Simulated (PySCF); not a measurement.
# C6H9F3: runs on many settings, part 2 of 2

PySCF 2.14.0. Atoms count from 0. The steps go on from the part before.

### Step 5. Shielding tensors: PBE0/pcSseg-0

The job: settings as JSON, then the geometry in Å.

```
{"job": {"kind": "nmr", "xc": "PBE0", "basis": "pcSseg-0", "pop": true}, "charge": 0, "multiplicity": 1}
C     -1.739667     0.667371     1.512844
C     -1.244269     0.199674     0.379219
C     -1.967228     0.313391    -0.927406
C      0.093865    -0.491133     0.332046
C      1.165872     0.397609    -0.311638
C      2.511627    -0.294224    -0.297460
F      3.471809     0.455717    -0.865294
F      2.936691    -0.576228     0.943306
F      2.497390    -1.457830    -0.966915
H     -1.211809     0.574403     2.446828
H     -2.696080     1.159665     1.554390
H     -2.089694    -0.670800    -1.377283
H     -1.404335     0.929807    -1.626866
H     -2.947805     0.759746    -0.790212
H      0.010684    -1.415868    -0.244159
H      0.411141    -0.745617     1.344742
H      0.925732     0.617121    -1.352743
H      1.267317     1.336861     0.234945
```

Method: GIAO PBE0/pcSseg-0 NMR shielding, non-relativistic, gas phase.

Log:

```text
coarse grid: 15360 points
cycle   1  E = -531.7479788134  dE =  1.177e+00  |g| = 8.422e-01  |ddm| = 4.131e+00
cycle   2  E = -531.6351973653  dE =  1.128e-01  |g| = 1.231e+00  |ddm| = 1.924e+00
cycle   3  E = -531.8980835656  dE = -2.629e-01  |g| = 5.827e-02  |ddm| = 1.060e+00
cycle   4  E = -531.8987484884  dE = -6.649e-04  |g| = 2.902e-02  |ddm| = 1.052e-01
cycle   5  E = -531.8989291655  dE = -1.807e-04  |g| = 7.625e-03  |ddm| = 4.061e-02
cycle   6  E = -531.8989439750  dE = -1.481e-05  |g| = 1.300e-03  |ddm| = 9.313e-03
cycle   7  E = -531.8989443805  dE = -4.055e-07  |g| = 3.569e-04  |ddm| = 2.028e-03
final grid: 150408 points
cycle   8  E = -531.8059968725  dE = -3.086e-05  |g| = 5.652e-03  |ddm| = 2.655e-02
cycle   9  E = -531.8059975177  dE = -6.452e-07  |g| = 5.424e-03  |ddm| = 1.229e-02
cycle  10  E = -531.8060046387  dE = -7.121e-06  |g| = 6.544e-04  |ddm| = 6.405e-03
cycle  11  E = -531.8060047041  dE = -6.538e-08  |g| = 1.463e-04  |ddm| = 7.895e-04
cycle  12  E = -531.8060047074  dE = -3.295e-09  |g| = 6.645e-05  |ddm| = 2.012e-04
cycle  13  E = -531.8060047083  dE = -9.758e-10  |g| = 2.002e-05  |ddm| = 8.520e-05
converged SCF energy = -531.8060047083

GIAO shielding tensors (ppm)
atom      isotropic    diamagn.    paramagn.     s11        s22        s33       span
  0 C       67.339     254.791    -187.452    -38.665     92.016    148.664    187.329
  1 C       44.451     262.184    -217.733    -81.399     42.763    171.988    253.388
  2 C      169.344     245.351     -76.006    150.094    162.766    195.173     45.079
  3 C      158.627     246.086     -87.459    144.062    148.365    183.454     39.393
  4 C      153.935     247.694     -93.759    131.095    150.110    180.601     49.506
  5 C       42.028     250.810    -208.782     39.534     41.237     45.312      5.778
  6 F      259.139     470.148    -211.009    164.544    277.120    335.754    171.210
  7 F      267.724     476.787    -209.062    172.333    287.747    343.093    170.759
  8 F      266.899     477.436    -210.537    171.251    286.773    342.671    171.420
  9 H       27.750      31.498      -3.748     24.687     26.386     32.178      7.491
 10 H       27.927      30.547      -2.619     25.207     26.608     31.967      6.760
 11 H       31.399      28.968       2.431     27.257     30.008     36.934      9.677
 12 H       31.118      28.990       2.128     26.272     31.442     35.640      9.368
 13 H       31.234      30.335       0.899     26.955     29.730     37.017     10.062
 14 H       30.811      31.680      -0.869     26.141     31.915     34.378      8.238
 15 H       30.561      33.008      -2.447     25.101     32.225     34.358      9.257
 16 H       30.576      30.472       0.104     25.313     32.279     34.136      8.823
 17 H       31.006      30.701       0.305     26.481     31.706     34.831      8.350
```

Run time: 13 s. Hardware: 1 thread of Intel Xeon Platinum 8488C, shared host; peak memory 0.59 GiB.

This run: δ C5 153.8, C1 151.4, C0 128.5, C4 41.9, H9 5.54, H10 5.37 ppm.

### Step 6. Shielding tensors: B97-D/pcSseg-1

The job, as its differences from that of step 5:

```diff
@@ -1,2 +1,2 @@
-{"job": {"kind": "nmr", "xc": "PBE0", "basis": "pcSseg-0", "pop": true}, "charge": 0, "multiplicity": 1}
+{"job": {"kind": "nmr", "xc": "B97-D", "basis": "pcSseg-1", "pop": false, "grid": 1}, "charge": 0, "multiplicity": 1}
 C     -1.739667     0.667371     1.512844
```

Level: GIAO B97-D/pcSseg-1 NMR shielding, non-relativistic, gas phase.

Log:

```text
final grid: 69232 points
cycle   1  E = -533.0009854109  dE =  9.962e-01  |g| = 1.053e+00  |ddm| = 3.786e+00
cycle   2  E = -532.6342808930  dE =  3.667e-01  |g| = 1.840e+00  |ddm| = 1.722e+00
cycle   3  E = -533.1996059192  dE = -5.653e-01  |g| = 1.495e-01  |ddm| = 1.111e+00
cycle   4  E = -533.2041765791  dE = -4.571e-03  |g| = 5.949e-02  |ddm| = 1.587e-01
cycle   5  E = -533.2049270251  dE = -7.504e-04  |g| = 1.487e-02  |ddm| = 5.525e-02
cycle   6  E = -533.2049623598  dE = -3.533e-05  |g| = 7.885e-03  |ddm| = 1.814e-02
cycle   7  E = -533.2049774907  dE = -1.513e-05  |g| = 2.379e-03  |ddm| = 8.007e-03
cycle   8  E = -533.2049788441  dE = -1.353e-06  |g| = 3.099e-04  |ddm| = 2.185e-03
cycle   9  E = -533.2049788588  dE = -1.473e-08  |g| = 1.560e-04  |ddm| = 3.455e-04
cycle  10  E = -533.2049788643  dE = -5.437e-09  |g| = 3.697e-05  |ddm| = 1.603e-04
cycle  11  E = -533.2049788645  dE = -2.242e-10  |g| = 1.863e-05  |ddm| = 3.882e-05
converged SCF energy = -533.2049788645

GIAO shielding tensors (ppm)
atom      isotropic    diamagn.    paramagn.     s11        s22        s33       span
  0 C       69.168     251.644    -182.476    -23.674     94.391    136.786    160.459
  1 C       33.867     260.632    -226.765    -80.936     28.709    153.828    234.764
  2 C      157.014     246.913     -89.898    138.228    150.909    181.906     43.678
  3 C      143.549     251.045    -107.496    130.761    134.565    165.322     34.561
  4 C      141.428     252.069    -110.640    121.563    140.723    161.999     40.436
  5 C       43.660     245.576    -201.916     39.952     42.524     48.504      8.552
  6 F      240.661     470.094    -229.432    151.240    236.860    333.884    182.644
  7 F      252.458     474.633    -222.175    163.808    257.010    336.555    172.747
  8 F      252.188     475.348    -223.160    164.121    257.324    335.119    170.998
  9 H       26.794      32.669      -5.875     23.828     25.416     31.139      7.311
 10 H       26.839      30.644      -3.805     24.250     25.508     30.758      6.509
 11 H       30.120      29.800       0.319     26.431     28.769     35.159      8.729
 12 H       29.795      30.891      -1.095     25.480     30.023     33.883      8.403
 13 H       29.967      29.357       0.610     26.292     28.603     35.006      8.714
 14 H       29.548      33.463      -3.915     25.822     30.402     32.421      6.599
 15 H       29.342      34.217      -4.875     24.734     30.814     32.478      7.744
 16 H       29.432      32.608      -3.177     24.938     30.876     32.481      7.543
 17 H       29.943      32.198      -2.254     26.277     30.414     33.138      6.861
```

Run time: 29 s. Hardware: 1 thread of Intel Xeon Platinum 8488C, shared host; peak memory 0.78 GiB.

Key values: δ C1 147.9, C5 138.1, C0 112.6, C4 40.3, H9 5.05, H10 5.01 ppm.

### Step 7. Run by run: NMR shifts

Shifts (ppm) of some atoms, chosen among heavy atoms and hydrogens apart, means over like atoms, with basis size and wall time:

```tsv
run	C1	C5	C0	C4	H9	H16	F6	functions	time
PBE0/pcSseg-1	152.6	136.1	119.5	39.2	5.22	2.13	-86.5	198	45 s
PBE0/pcSseg-0	151.4	153.8	128.5	41.9	5.54	2.50	-92.8	99	13 s
B97-D/pcSseg-1	147.9	138.1	112.6	40.3	5.05	2.16	-100.5	198	29 s
```

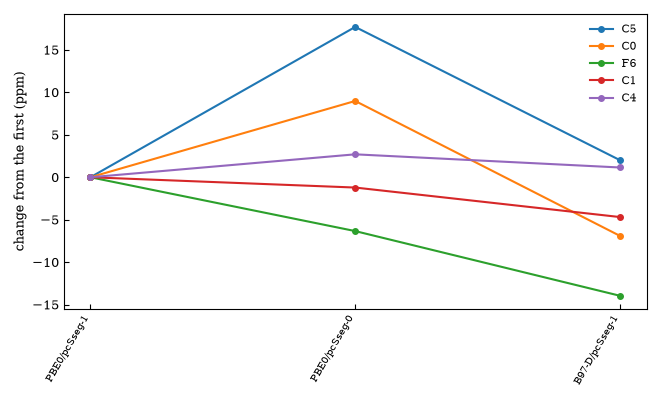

How five of the tabulated atoms move from run to run.

### Step 8. Outcome

What follows sums up all 2 parts.

```
                                                                 quantity                                            value
                                   ¹³C shifts against TMS (PBE0/pcSseg-1)        152.6, 136.1, 119.5, 39.2, 36.5, 24.2 ppm
   ¹H shifts against TMS (PBE0/pcSseg-1, means over atoms taken as alike)                 5.22, 5.18, 2.37, 2.13, 1.87 ppm
¹⁹F shifts against CFCl3 (PBE0/pcSseg-1, means over atoms taken as alike)                                        -86.5 ppm
                                          lowest singlet (PBE0/def2-SVPD)                      6.92 eV (179 nm), f = 0.011
                                 brightest single state of those computed                      state 2, 7.24 eV, f = 0.358
                                                           lowest triplet                                          4.40 eV
                            largest coupling of the table (PBE0/6-311G**)  ¹J(C,F) C5–F6, -322.4 Hz (mean over like pairs)
                                                 range of the shift of C5                               136.1 to 153.8 ppm
```

**Reading.** Single values in the summary come from the first sound run of each kind (PBE0/pcSseg-1; PBE0/def2-SVPD; PBE0/6-311G**), which need not be the best level. The most deshielded carbon is C1 (fully substituted alkene carbon), at 152.6 ppm: an sp2 carbon of a C=C bond. At PBE0/pcSseg-1: Shielding is most anisotropic at C1 (span 251 ppm, paramagnetic term -227 ppm). The lowest singlet, at 6.92 eV, is HOMO→LUMO+1 0.94 and is weak; of the 6 states computed, the strongest absorption comes from state 2 at 7.24 eV. The lowest triplet lies 2.52 eV below the lowest singlet (triplets in Tamm-Dancoff, singlets in full TDDFT). In the run at PBE0/6-311G**, the largest coupling of the table is C5–F6 (mean over like pairs), -322.4 Hz, of which the Fermi-contact term gives -300.1 Hz. Couplings across rotatable bonds belong to this one conformer; where others are populated, the observed values are averages, and the simulated multiplets take (2 J gauche + J anti)/3 across rotating chain bonds. Density functionals describe couplings to fluorine poorly, F–F couplings above all, so those rows are rough. Across the 3 runs the shift of C5 moves most, between 136.1 (PBE0/pcSseg-1) and 153.8 ppm (PBE0/pcSseg-0). Part of that comes from the computed reference. Couplings from bases without tight functions are rough.
